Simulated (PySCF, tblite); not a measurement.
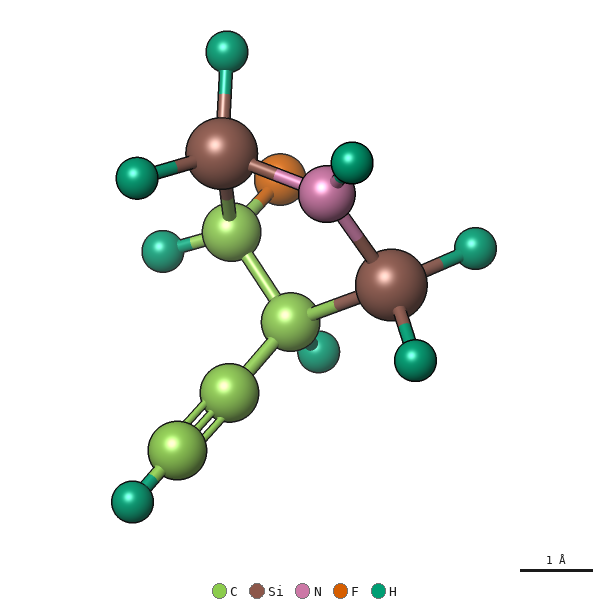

The picture shows a molecular structure as a ball-and-stick model. Multiple sticks mark multiple bonds (one Kekulé form).

The computed structure is the end point of a GFN2-xTB optimisation. A GFN2-xTB frequency run at this geometry shows a minimum.

Count the atoms of each element.

Answer. C₄H₈FNSi₂, 16 atoms: 4 carbon, 8 hydrogen, 1 fluorine, 1 nitrogen and 2 silicon.

Does it have rings?

Answer. Independent rings (smallest set): 1 of 5 members.

The parts below concern this one geometry. Atoms keep their numbers from picture to picture.

**Shape**

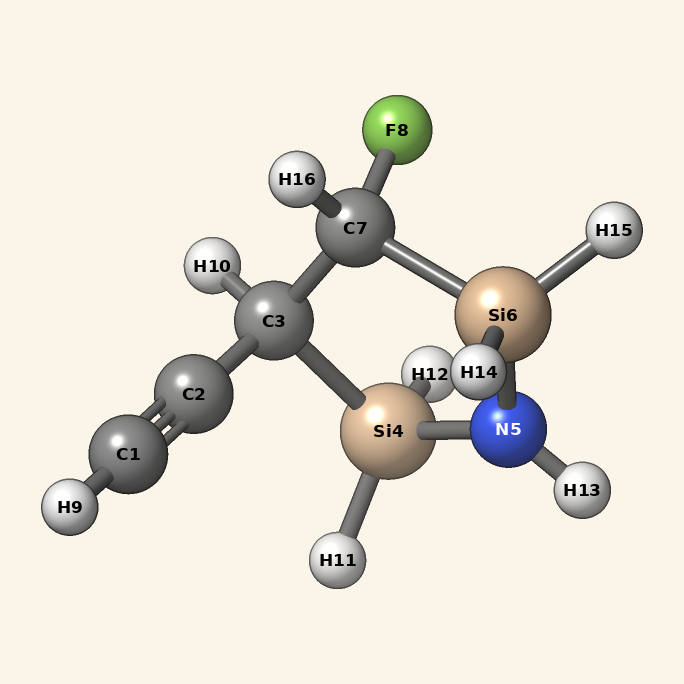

Numbered structure. A GFN2-xTB frequency run at this geometry shows a minimum.

Give these bond angles: C2–C3–H10, C3–Si4–N5, C3–Si4–H11, C3–Si4–H12, C3–C7–F8, C3–C7–H16, Si4–N5–Si6, Si4–N5–H13, N5–Si4–H11, N5–Si6–C7, N5–Si6–H15, Si6–N5–H13.

```json
{"angle": "C2–C3–H10", "degrees": "108.5"}
{"angle": "C3–Si4–N5", "degrees": "95.7"}
{"angle": "C3–Si4–H11", "degrees": "112.6"}
{"angle": "C3–Si4–H12", "degrees": "111.7"}
{"angle": "C3–C7–F8", "degrees": "108.3"}
{"angle": "C3–C7–H16", "degrees": "110.8"}
{"angle": "Si4–N5–Si6", "degrees": "119.0"}
{"angle": "Si4–N5–H13", "degrees": "120.4"}
{"angle": "N5–Si4–H11", "degrees": "110.5"}
{"angle": "N5–Si6–C7", "degrees": "95.7"}
{"angle": "N5–Si6–H15", "degrees": "112.2"}
{"angle": "Si6–N5–H13", "degrees": "120.5"}
```

**Dipole moment**

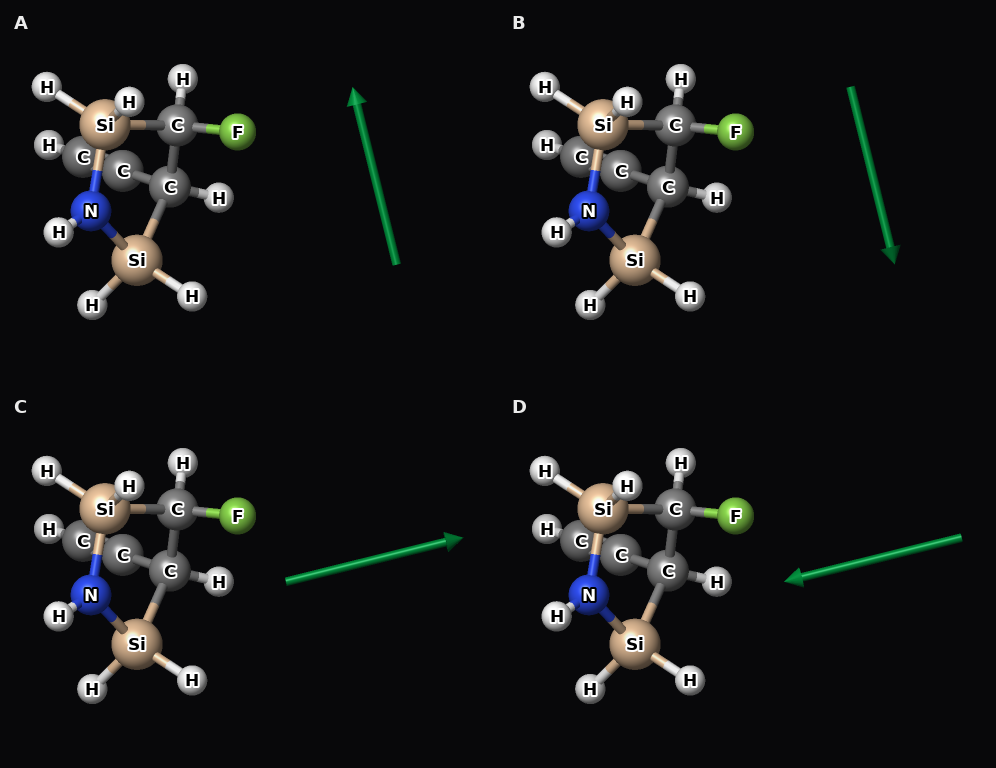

The same molecule four times, each with an arrow. A GFN2-xTB frequency run at this geometry shows a minimum. Method: PBE0/pcSseg-1, gas phase (PySCF 2.14.0).

Which arrow points along the dipole moment, from the negative to the positive end?

Answer. D. The dipole moment is 1.63 D.

**Quadrupole coupling**

A GFN2-xTB frequency run at this geometry shows a minimum. Electric field gradients from the ground-state density, PBE0/pcSseg-1 (PySCF 2.14.0), non-relativistic apart from any core potentials.

Give the largest field-gradient component, the quadrupole coupling constant and the asymmetry for 14N at N5 (Q = 20.44 mb), 2H at H9 (Q = 2.86 mb), 2H at H10 (Q = 2.86 mb), 2H at H11 (Q = 2.86 mb), 2H at H12 (Q = 2.86 mb).

| atom | V_zz (a.u.) | e²qQ/h (MHz) | η |
| --- | --- | --- | --- |
| N5 | −0.783 | −3.76 | 0.33 |
| H9 | 0.398 | 0.267 | 0.01 |
| H10 | 0.301 | 0.202 | 0.03 |
| H11 | 0.161 | 0.108 | 0.03 |
| H12 | 0.158 | 0.106 | 0.02 |

**NMR shielding**

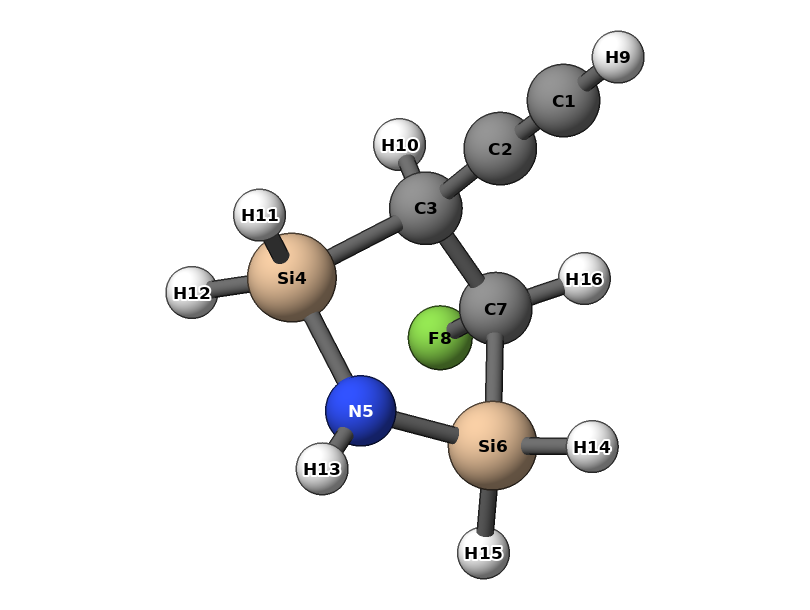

A GFN2-xTB frequency run at this geometry shows a minimum. Properties computed with GIAO PBE0/pcSseg-1 NMR shielding, non-relativistic, gas phase (PySCF 2.14.0). Principal shieldings σ11 ≤ σ22 ≤ σ33, span Ω = σ33 − σ11, skew κ = 3(σiso − σ22)/Ω.

Give the shielding tensors of the F atoms.

| atom | σ11 | σ22 | σ33 | σiso | Ω | κ |
| --- | --- | --- | --- | --- | --- | --- |
| F8 | 347.5 | 381.3 | 475.3 | 401.4 | 127.8 | 0.47 |

Shieldings and span in ppm.

The geometry is semi-empirical. Around Si such bond lengths and angles can be off by a tenth of an ångström or more and by several degrees, and values that hang on the shape move with them.

Wall times with 16 atoms in the input: PBE0/pcSseg-1 NMR shielding in PySCF, 28 s, on one thread of Arm Neoverse V1. Time covers all that its run computed. The hosts were shared, so times are rough.
